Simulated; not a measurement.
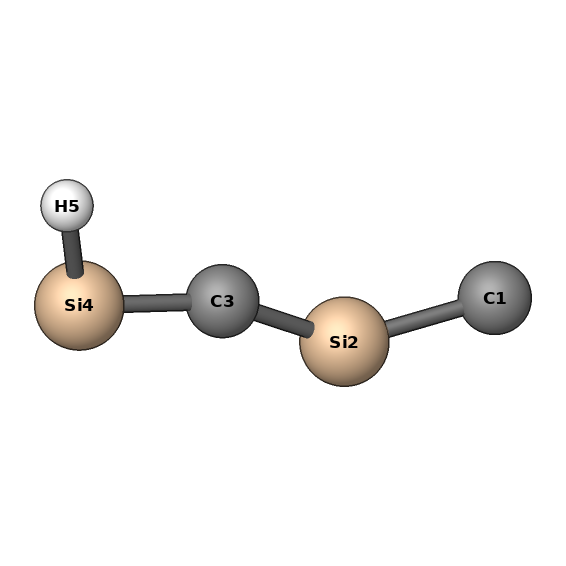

The questions are on Mulliken charges. State: neutral, doublet. The computed structure is the end point of a PBE-D4/def2-SVP optimisation. No frequency run is at hand to confirm it as a minimum. Properties computed with UKS PBE-D4/def2-SVP.

Which atom carries the highest charge (most positive or least negative)?

Si2 (0.29 e).

And the lowest?

C3 (−0.29 e).

Give the Mulliken charges atom by atom.

```csv
atom,value (e)
C1,−0.20
Si2,0.29
C3,−0.29
Si4,0.20
H5,−0.01
```

The determinant isn't a pure spin state (⟨S²⟩ up to 1.06).

Mulliken values depend strongly on the basis set and can even reverse the polarity of a bond.

The run behind this (5 atoms in its input) took 31 s (wall time) on 2 threads of Arm Neoverse V1. The host was shared with other jobs. The program was a development build.
